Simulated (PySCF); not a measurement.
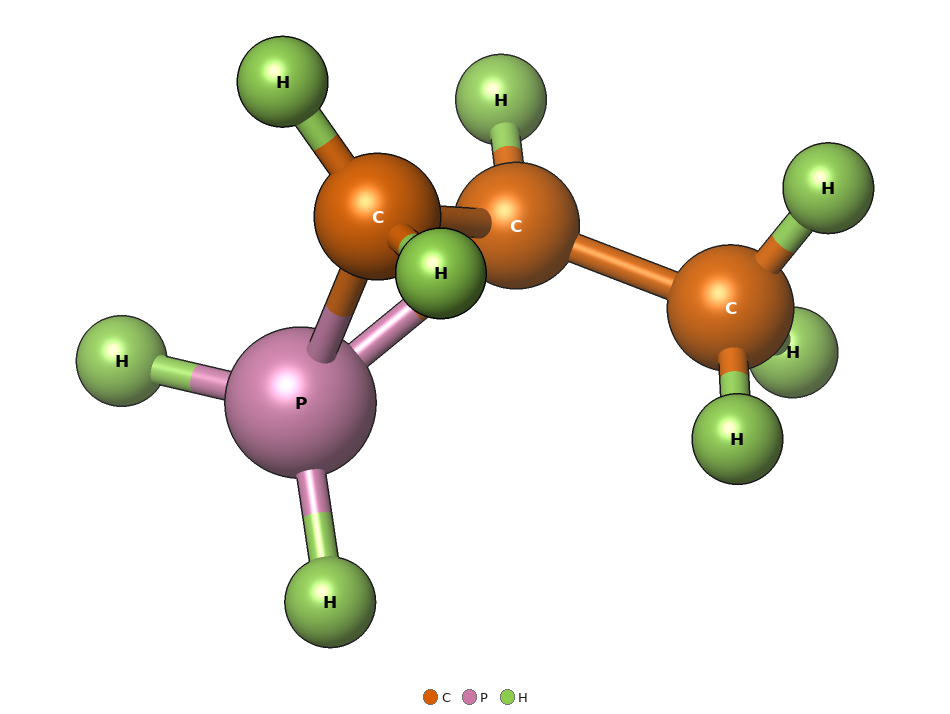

Ball-and-stick drawing of a structure. Every bond is drawn as one stick, whatever its order.

Charge +1, singlet. The computed structure is the end point of a GFN2-xTB optimisation. No frequency run is at hand to confirm it as a minimum.

What does the picture show?

It has 12 atoms: 3 carbon, 8 hydrogen and 1 phosphorus (C3H8P(+)). SMILES: `C[C@@H]1C[PH2+]1`. Independent rings (smallest set): 1 of 3 members. The point group is C1. Coordination, clear cases only: 1 C tetrahedral.

The parts below concern this one geometry. Atoms keep their numbers from picture to picture.

## Core levels

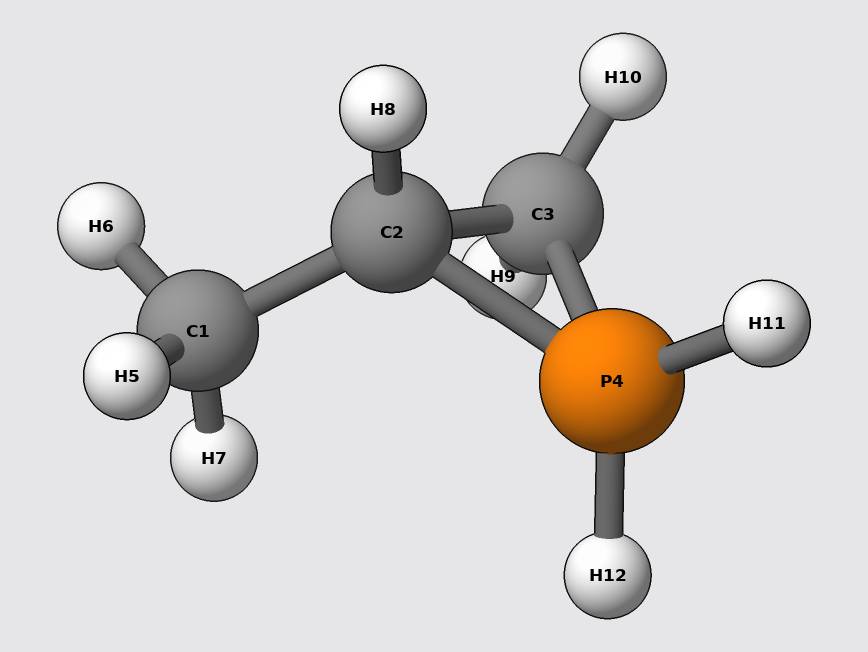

No frequency run is at hand to confirm it as a minimum. Properties computed with delta-SCF UKS SCAN, pcX-2 on the ionised atom, pcseg-1 elsewhere, spin-free X2C (PySCF 2.14.0).

Give the core-electron binding energies (to vacuum; p and d levels without spin–orbit splitting) of C1 1s, C2 1s, C3 1s, P4 1s, P4 2p.

```tsv
atom	level	binding energy (eV)
C1	1s	295.7
C2	1s	297.1
C3	1s	296.7
P4	1s	2157.5
P4	2p	144.2
```

## Polarisability

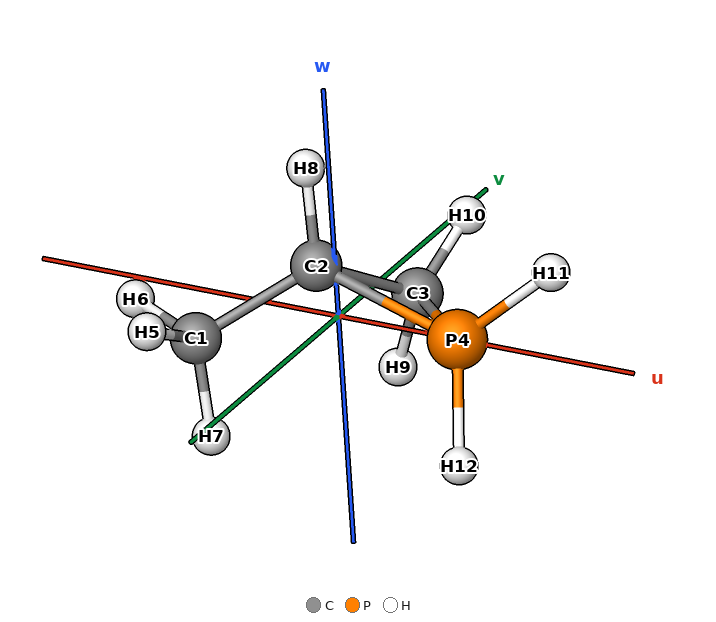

The lines u, v and w are the principal axes of the static dipole polarisability. No frequency run is at hand to confirm it as a minimum. Level of theory: B3LYP/def2-SVPD (PySCF 2.14.0).

Along which axis is the molecule most polarisable, and along which least?

Most along u (close to the long direction C1···P4), least along w.

Give the three principal values.

u 63.5, v 50.3, w 45.3 bohr³; mean 53.0, anisotropy 16.3 bohr³.

## Excitation

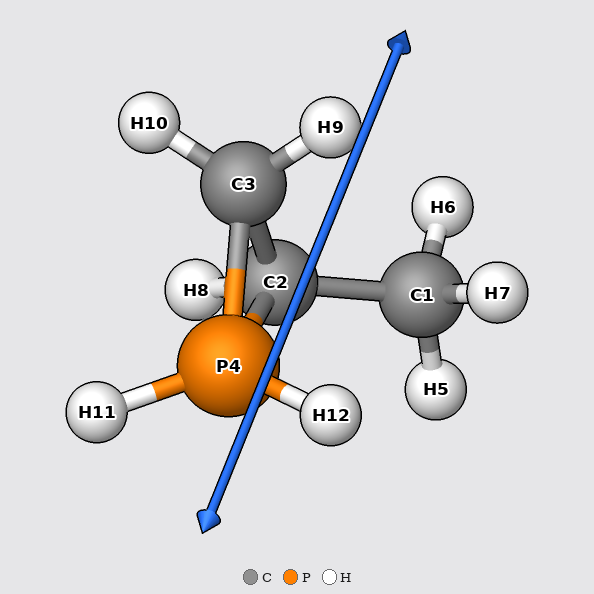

The double arrow shows the direction of the transition dipole to excited singlet state 2 (its length means nothing). No frequency run is at hand to confirm it as a minimum. Method: TDDFT B3LYP/def2-SVPD, vertical, gas phase, core orbitals frozen in the response (PySCF 2.14.0).

Where does the transition lie, and how strong is it?

7.28 eV (170 nm), oscillator strength 0.13, mainly HOMO → LUMO (weight 0.61); transition dipole 2.18 D.

The geometry is semi-empirical. Around P such bond lengths and angles can be off by a tenth of an ångström or more and by several degrees, and values that hang on the shape move with them.

Time and hardware: of two timed runs behind this (inputs of 12 atoms), the shorter took 29 s of wall time and the longer 91 s, on one thread (processor not recorded). Among them: TDDFT B3LYP/def2-SVPD, 29 s.
